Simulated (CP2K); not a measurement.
**SnSiH4F2 (SMILES [F][SnH]([F])[SiH3]): PM3**

Aim: the vertical electron affinity of SnSiH4F2 at PM3, from 2 runs. 

Program for the calculation: CP2K 2026.2.

4 further runs of the same task are left out: 3 that didn't finish, 1 set aside as unsound or not needed.

## Step 1: The system as given

SnSiH4F2 has 8 atoms, charge 0, and is taken as a singlet. SMILES: `[F][SnH]([F])[SiH3]`. Geometry: relaxed at PBE0-D4/def2-TZVP.

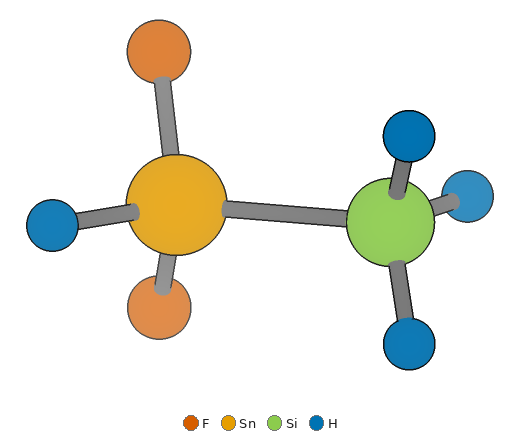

Viewed from a chosen angle; fluorine orange, tin amber, silicon green, hydrogen blue.

## Step 2: Energy and forces at PM3

molecule.inp

```
&GLOBAL
  PROJECT molecule
  RUN_TYPE ENERGY_FORCE
  PRINT_LEVEL MEDIUM
&END GLOBAL

&FORCE_EVAL
  METHOD QS
  &DFT
    ! Quickstep
    &QS
      METHOD PM3
      EPS_DEFAULT 1.0E-10
      &SE
        &COULOMB
          CUTOFF [angstrom] 50
          RC_RANGE [angstrom] 0
        &END COULOMB
        &EXCHANGE
          CUTOFF [angstrom] 50
          RC_RANGE [angstrom] 0
        &END EXCHANGE
      &END SE
    &END QS
    &POISSON
      PERIODIC NONE
      POISSON_SOLVER ANALYTIC
    &END POISSON
    ! self-consistent field
    &SCF
      SCF_GUESS ATOMIC
      EPS_SCF 1.0E-06
      MAX_SCF 40
      &OT
        MINIMIZER DIIS
        PRECONDITIONER FULL_SINGLE_INVERSE
      &END OT
      &OUTER_SCF
        EPS_SCF 1.0E-06
        MAX_SCF 10
      &END OUTER_SCF
    &END SCF
    ! extra output
    &PRINT
      &MOMENTS
        PERIODIC F
        REFERENCE COM
        MAX_MOMENT 1
      &END MOMENTS
      &MO_CUBES
        NLUMO 5
        NHOMO -1
        WRITE_CUBE F
      &END MO_CUBES
      &HIRSHFELD OFF
      &END HIRSHFELD
    &END PRINT
  &END DFT
  &SUBSYS
    ! vacuum box
    &CELL
      ABC 16.2 14.9 15
      PERIODIC NONE
    &END CELL
    &COORD
      UNIT bohr
      F      2.9160364    -3.0220500     2.1858462
      Sn     2.2559550    -0.0854156     0.1628944
      F      3.3869561    -1.1247650    -3.1222055
      Si    -2.5533979     0.4329363    -0.0842818
      H      4.4045737     2.1036431     1.1362923
      H     -3.5052530     1.0193183     2.4857457
      H     -3.6169358    -1.9764646    -1.0306566
      H     -3.1140797     2.5450831    -1.8388925
    &END COORD
    &TOPOLOGY
      &CENTER_COORDINATES
      &END CENTER_COORDINATES
    &END TOPOLOGY
  &END SUBSYS
  ! extra output
  &PRINT
    &FORCES ON
    &END FORCES
  &END PRINT
&END FORCE_EVAL
```

Run with:

```sh
OMP_NUM_THREADS=1 cp2k.psmp -i molecule.inp > molecule.out 2>&1
```

Log:

```text
CP2K| version string:                                       CP2K version 2026.2
[...]
 GLOBAL| Method name                                                        CP2K
[...]
 GLOBAL| Run type                                                   ENERGY_FORCE
[...]
                             - Atoms:                                          8
[...]
                             - Spherical basis functions:                     20
[...]
 Number of electrons:                                                         26
[...]
     1 OT DIIS     0.80E-01    0.0     0.32126240       -37.3525216695 -3.74E+01
[...]
     8 OT DIIS     0.80E-01    0.0     0.00000091       -40.2877701967 -2.68E-10
  *** SCF run converged in     8 steps ***
  Core-core repulsion energy [eV]:                           1222.01826434044233
  Core Hamiltonian energy [eV]:                             -1861.50997492543843
  Two-electron integral energy [eV]:                         -913.58853792698483
  Electronic energy [eV]:                                   -2318.30424388893107
  Total energy [eV]:                                        -1096.28597954848829
  Atomic reference energy [eV]:                              1092.51045921278592
  Heat of formation [kcal/mol]:                               -87.06557418996189
[...]
 SE_DIPOLE| Moment [Debye]          2.71963208      -2.65917291      -0.70824133
 SE_DIPOLE| Derivative [a.u.]       0.00000000       0.00000000       0.00000000
 *** WARNING in qs_scf_post_se.F:140 :: Printing of MO cube files not ***
 *** implemented for Semi-Empirical method.                           ***
 ENERGY| Total FORCE_EVAL ( QS ) energy [hartree]            -40.287770196808935
 FORCES| Atomic forces [hartree/bohr]
 FORCES|   Atom     x               y               z               |f|
 FORCES|      1  4.35392446E-03 -7.18349375E-03  2.80153177E-04   8.40462530E-03
 FORCES|      2  5.42308930E-04  1.14798732E-02  4.17770875E-03   1.22284438E-02
 FORCES|      3  4.78294692E-03 -5.65228473E-03 -4.08786484E-03   8.45786870E-03
 FORCES|      4 -6.13203418E-03  4.34182512E-03  1.01869313E-03   7.58228358E-03
 FORCES|      5 -4.65658412E-03 -1.98179196E-03 -1.12343871E-03   5.18395502E-03
 FORCES|      6  3.35507663E-04 -1.45685931E-04  7.61193126E-04   8.44514510E-04
 FORCES|      7  3.29540972E-04 -1.21707439E-03 -3.97034416E-04   1.32193179E-03
 FORCES|      8  4.44389355E-04  3.58632406E-04 -6.29410215E-04   8.49856647E-04
 FORCES| Sum     5.27355937E-16  5.55111512E-17 -7.56339436E-16
 FORCES| Total atomic force                                       9.23707266E-16
[...]
```

Wall time 0.65 s (1 thread of Arm Neoverse V1, shared host).

## Step 3: The doublet anion

run.inp

```
&GLOBAL
  PROJECT_NAME run
  RUN_TYPE ENERGY_FORCE
  PRINT_LEVEL MEDIUM
&END GLOBAL

&FORCE_EVAL
  METHOD QUICKSTEP
  &DFT
    CHARGE -1
    MULTIPLICITY 2
    LSD T
    &QS
      METHOD PM3
      EPS_DEFAULT 1.0E-10
      &SE
        &COULOMB
          CUTOFF [angstrom] 50
          RC_RANGE [angstrom] 0
        &END COULOMB
        &EXCHANGE
          CUTOFF [angstrom] 50
          RC_RANGE [angstrom] 0
        &END EXCHANGE
      &END SE
    &END QS
    &POISSON
      PERIODIC NONE
      POISSON_SOLVER ANALYTIC
    &END POISSON
    &SCF
      SCF_GUESS ATOMIC
      EPS_SCF 1.0E-06
      MAX_SCF 150
      ADDED_MOS 2
      &DIAGONALIZATION
        ALGORITHM STANDARD
      &END DIAGONALIZATION
      &MIXING
        METHOD DIRECT_P_MIXING
        ALPHA 0.4
      &END MIXING
    &END SCF
    &PRINT
      &MOMENTS
        PERIODIC F
        REFERENCE COM
        MAX_MOMENT 1
      &END MOMENTS
      &MO ON
        ENERGIES T
        OCCUPATION_NUMBERS T
        NDIGITS 6
        &EACH
          QS_SCF 0
        &END EACH
        ADD_LAST NUMERIC
      &END MO
      &HIRSHFELD OFF
      &END HIRSHFELD
    &END PRINT
  &END DFT
  &SUBSYS
    &CELL
      ABC 16.2 14.9 15
      PERIODIC NONE
    &END CELL
    &COORD
      UNIT bohr
      F      2.9160364    -3.0220500     2.1858462
      Sn     2.2559550    -0.0854156     0.1628944
      F      3.3869561    -1.1247650    -3.1222055
      Si    -2.5533979     0.4329363    -0.0842818
      H      4.4045737     2.1036431     1.1362923
      H     -3.5052530     1.0193183     2.4857457
      H     -3.6169358    -1.9764646    -1.0306566
      H     -3.1140797     2.5450831    -1.8388925
    &END COORD
    &TOPOLOGY
      &CENTER_COORDINATES
      &END CENTER_COORDINATES
    &END TOPOLOGY
  &END SUBSYS
  &PRINT
    &FORCES ON
    &END FORCES
  &END PRINT
&END FORCE_EVAL
```

Run with:

```sh
OMP_NUM_THREADS=1 cp2k.psmp -i run.inp > run.out 2>&1
```

Log:

```text
CP2K| version string:                                       CP2K version 2026.2
[...]
 GLOBAL| Method name                                                        CP2K
[...]
 GLOBAL| Run type                                                   ENERGY_FORCE
[...]
                             - Atoms:                                          8
[...]
                             - Spherical basis functions:                     20
[...]
 Number of electrons:                                                         14
[...]
     1 P_Mix/Diag. 0.40E+00    0.0     0.38593029       -37.4518050898 -3.75E+01
[...]
    21 DIIS/Diag.  0.24E-06    0.0     0.00000089       -40.3910137676 -5.28E-12
  *** SCF run converged in    21 steps ***
  Core-core repulsion energy [eV]:                           1222.01826434044233
  Core Hamiltonian energy [eV]:                             -1894.48309711224942
  Two-electron integral energy [eV]:                         -853.26109442683889
  Electronic energy [eV]:                                   -2321.11364432566870
  Total energy [eV]:                                        -1099.09537998522637
  Atomic reference energy [eV]:                              1092.51045921278592
  Heat of formation [kcal/mol]:                              -151.85189247332480
[...]
 SE_DIPOLE| Moment [Debye]         -1.71267904      -0.85267859      -0.45810163
 SE_DIPOLE| Derivative [a.u.]       0.00000000       0.00000000       0.00000000
 ENERGY| Total FORCE_EVAL ( QS ) energy [hartree]            -40.391013767586927
 FORCES| Atomic forces [hartree/bohr]
 FORCES|   Atom     x               y               z               |f|
 FORCES|      1  1.14194598E-02 -1.84892012E-02  7.14840375E-03   2.28769381E-02
 FORCES|      2 -2.39946799E-02  2.91769344E-02  8.32063780E-03   3.86816646E-02
 FORCES|      3  1.34438025E-02 -1.04806153E-02 -1.53188857E-02   2.29182762E-02
 FORCES|      4  1.63789151E-02  1.55097663E-03  2.06285604E-03   1.65810061E-02
 FORCES|      5  2.91610041E-03 -3.02963818E-03 -8.26716555E-04   4.28553490E-03
 FORCES|      6 -6.79049020E-03  6.23103760E-04  8.32966529E-04   6.86970514E-03
 FORCES|      7 -6.76653927E-03 -7.56359803E-04 -8.76091421E-04   6.86481391E-03
 FORCES|      8 -6.60656848E-03  1.40479975E-03 -1.34317041E-03   6.88653151E-03
 FORCES| Sum     3.88578059E-16 -2.77555756E-17 -1.28369537E-15
 FORCES| Total atomic force                                       1.34150553E-15
[...]
```

Run time: 0.3 s. Hardware: 1 thread of Arm Neoverse V1, shared host.

## Step 4: Outcome

Level: PM3.

```
                                                   quantity            value
                             singlet SnSiH4F2: total energy     -40.28777 Eh
                            singlet SnSiH4F2: dipole moment           3.87 D
singlet SnSiH4F2: heat of formation at this unrelaxed shape   -87.1 kcal/mol
                 singlet SnSiH4F2: largest force on an atom       0.629 eV/Å
                                doublet anion: total energy     -40.39101 Eh
          doublet anion: HOMO energy (highest over α and β)         -2.97 eV
           doublet anion: LUMO energy (lowest over α and β)          3.85 eV
   doublet anion: heat of formation at this unrelaxed shape  -151.9 kcal/mol
                    doublet anion: largest force on an atom       1.989 eV/Å
          vertical electron affinity (to the doublet anion)         2.809 eV
```

**Reading.** At fixed nuclei the extra electron is bound by 2.81 eV (271 kJ/mol). The largest force (singlet SnSiH4F2) is 0.63 eV/Å: the shape isn't a stationary point for this species at this level. A minimal valence basis can't be trusted even for the sign of an electron affinity.
